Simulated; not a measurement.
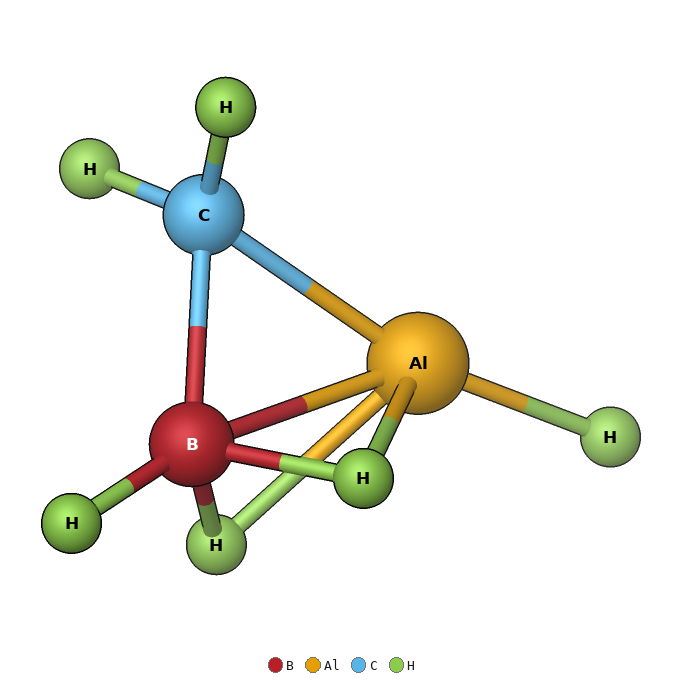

The computed structure is the end point of a PBE0-D4/def2-TZVP optimisation. No frequency run is at hand to confirm it as a minimum. Level of theory: RKS PBE0-D4/def2-TZVPP.

### What is the dispersion correction?

−11.2 kJ/mol.

### Give the LUMO energy (Kohn–Sham orbital) at this level.

−1.04 eV.

### Estimate the HOMO energy (Kohn–Sham orbital).

−6.96 eV.

The PBE0-D4/def2-TZVPP run behind this (9 atoms in its input) took 2.6 s of wall time on 2 threads of Arm Neoverse V2. The host was shared with other jobs. The program was a development build.
